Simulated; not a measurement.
**What a change does: single-point calculation on SnH$_{2}$O$_{2}$F**

System: SnH$_{2}$O$_{2}$F, multiplicity 2.
Method of run A: UKS PBE0-D4/def2-SVP.

Text and figures count atoms from 1; the logs count them from 0 in places.

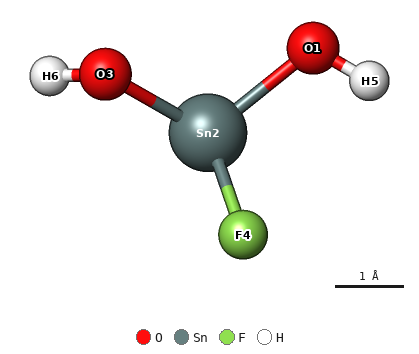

The input geometry (ball-and-stick view, seen at a tilt; atoms are numbered from 1 in the order of the input). Sticks mark near contacts. Bond lengths as drawn: F–Sn 1.95 Å, H–O 0.97 Å and O–Sn 2.00 to 2.02 Å.

### Input file, run A
```yaml
crystal:
  periodic: [false, false, false]
  atoms:
    - { symbol: O, position_ang: [-0.631996, 1.349015, -0.498939] }
    - { symbol: Sn, position_ang: [-0.49161, -0.429045, 0.396714] }
    - { symbol: O, position_ang: [1.438511, -0.672911, 0.929115] }
    - { symbol: F, position_ang: [-0.7547, -1.718731, -1.036549] }
    - { symbol: H, position_ang: [-1.237821, 1.313627, -1.252187] }
    - { symbol: H, position_ang: [1.51653, -0.967117, 1.847134] }
magnetization:
  spin_polarized: true
  initial_magnetization: 1
basis:
  gaussian: { orbitals: def2-SVP }
hamiltonian:
  xc: pbe0
  dispersion: d4
output:
  forces: true
```

Command:
```bash
dft run input.yaml --threads 1 --pin off --max-ram 2560MiB --backend cpu --events-out ev --progress --plain --runs-dir out
```

Hardware: 1 thread of Arm Neoverse N1, 98 GiB of memory available, shared host.

### Output (run A)
```
Engine: dft, aarch64-unknown-linux-gnu
Functional definition: PBE0
  parameter a = 0.25
  parameter kappa = 0.804
  parameter beta = 0.06672455060314922
  exchange = (1 - a)*pbe_x(kappa = kappa, mu = beta*pi^2/3) + a*exact_x
  correlation = pbe_c(beta = beta)
830 factors; integrals over basis functions are off by at most 8.6e-4 eV
mean field evaluation 1: about -12652.1729 eV, gradient 5.4e1 eV
mean field evaluation 2: about -12611.4440 eV, gradient 1.1e2 eV
mean field evaluation 4: about -12662.7131 eV, gradient 1.1e1 eV
mean field evaluation 8: about -12663.2019 eV, gradient 5.6e-1 eV
mean field evaluation 16: about -12663.2038 eV, gradient 4.9e-4 eV
mean field -12663.20378305 eV, -465.3641555993 hartree, gradient 5.0e-5 eV, S^2 0.756719; 0 other end points of the search recorded, 0 dependent functions left out
the calculation of the forces begins
reference -12663.20380940 eV, -465.3641565677 hartree; 25, 24 occupied and 53, 54 virtual orbitals, 830 factors
Total energy: -12663.29134023 eV, -465.3673732664 hartree
Atom 0 at    -0.631996     1.349015    -0.498939 Å, force     0.030142    -0.145976     0.036972 eV/Å
Atom 1 at    -0.491610    -0.429045     0.396714 Å, force     0.397823     0.041864     0.150604 eV/Å
Atom 2 at     1.438511    -0.672911     0.929115 Å, force    -0.395129     0.101194    -0.037822 eV/Å
Atom 3 at    -0.754700    -1.718731    -1.036549 Å, force    -0.061096     0.006136    -0.093386 eV/Å
Atom 4 at    -1.237821     1.313627    -1.252187 Å, force     0.007978    -0.008715    -0.012084 eV/Å
Atom 5 at     1.516530    -0.967117     1.847134 Å, force     0.020282     0.005497    -0.044284 eV/Å
Dipole moment:    -0.373104     0.029938     0.533749 e Å
```

For run B the input was changed thus:
```diff
-    - { symbol: O, position_ang: [1.438511, -0.672911, 0.929115] }
+    - { symbol: O, position_ang: [1.842334, -0.723934, 1.040505] }
-    - { symbol: H, position_ang: [1.51653, -0.967117, 1.847134] }
+    - { symbol: H, position_ang: [2.280497, -1.383717, 0.485435] }
```

Predict how the results change.

With the same method and basis, run B lies 19.7 kcal/mol higher. The largest force goes from 0.427 to 2.314 eV/Å.

### Output (run B)
```
Engine: dft, aarch64-unknown-linux-gnu
Functional definition: PBE0
  parameter a = 0.25
  parameter kappa = 0.804
  parameter beta = 0.06672455060314922
  exchange = (1 - a)*pbe_x(kappa = kappa, mu = beta*pi^2/3) + a*exact_x
  correlation = pbe_c(beta = beta)
830 factors; integrals over basis functions are off by at most 6.3e-4 eV
mean field evaluation 1: about -12649.5799 eV, gradient 5.6e1 eV
mean field evaluation 2: about -12547.1161 eV, gradient 1.3e2 eV
mean field evaluation 4: about -12661.5938 eV, gradient 7.2e0 eV
mean field evaluation 8: about -12662.2254 eV, gradient 5.0e-1 eV
mean field evaluation 16: about -12662.3510 eV, gradient 2.4e-2 eV
mean field evaluation 32: about -12661.6339 eV, gradient 7.9e0 eV
mean field -12662.35099310 eV, -465.3328161468 hartree, gradient 9.4e-6 eV, S^2 0.776323; 2 other end points of the search recorded, 0 dependent functions left out
the calculation of the forces begins
reference -12662.35101906 eV, -465.3328171007 hartree; 25, 24 occupied and 53, 54 virtual orbitals, 830 factors
Total energy: -12662.43726749 eV, -465.3359866720 hartree
Atom 0 at    -0.631996     1.349015    -0.498939 Å, force    -0.095410    -0.140300    -0.012842 eV/Å
Atom 1 at    -0.491610    -0.429045     0.396714 Å, force     2.139540    -0.254891     0.842870 eV/Å
Atom 2 at     1.842334    -0.723934     1.040505 Å, force    -1.772259     0.694080    -0.172205 eV/Å
Atom 3 at    -0.754700    -1.718731    -1.036549 Å, force    -0.071430    -0.021752    -0.287275 eV/Å
Atom 4 at    -1.237821     1.313627    -1.252187 Å, force     0.041492     0.036590    -0.087747 eV/Å
Atom 5 at     2.280497    -1.383717     0.485435 Å, force    -0.241932    -0.313728    -0.282801 eV/Å
Dipole moment:    -0.319496    -0.057825     0.035490 e Å
```

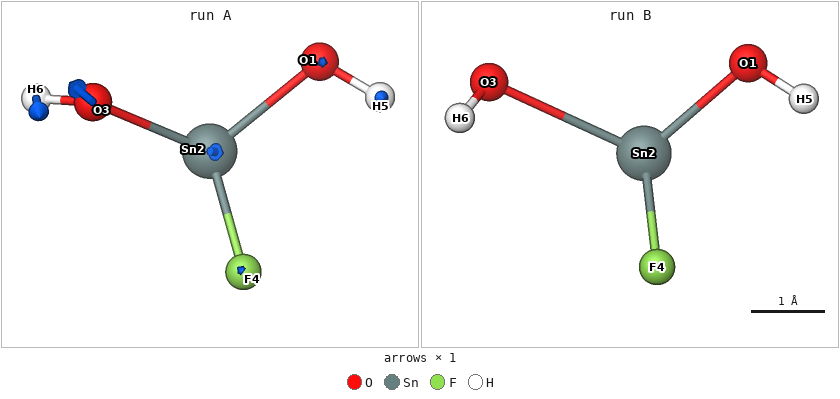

The two input geometries at one scale (ball-and-stick view, seen on its broad side). The blue arrows on the first give the shifts of the atoms after the best rigid fit, at true length. The largest move after the best rigid fit is that of H6, 0.75 Å. Largest moves by element: H 0.75 Å, O 0.74 Å, Sn 0.32 Å, F 0.11 Å. Among the contacts that change: Sn2–O3 2.017 → 2.439 Å.

### The two runs side by side

| quantity | run A | run B |
| --- | --- | --- |
| outcome | converged | converged |
| total energy (hartree) | −465.367373 | −465.335987 |
| ⟨S²⟩ | 0.757 | 0.776 |
| largest force (eV/Å) | 0.427 | 2.314 |
| basis functions | 78 | 78 |
| wall time (shared host) | 8.4 s | 11 s |
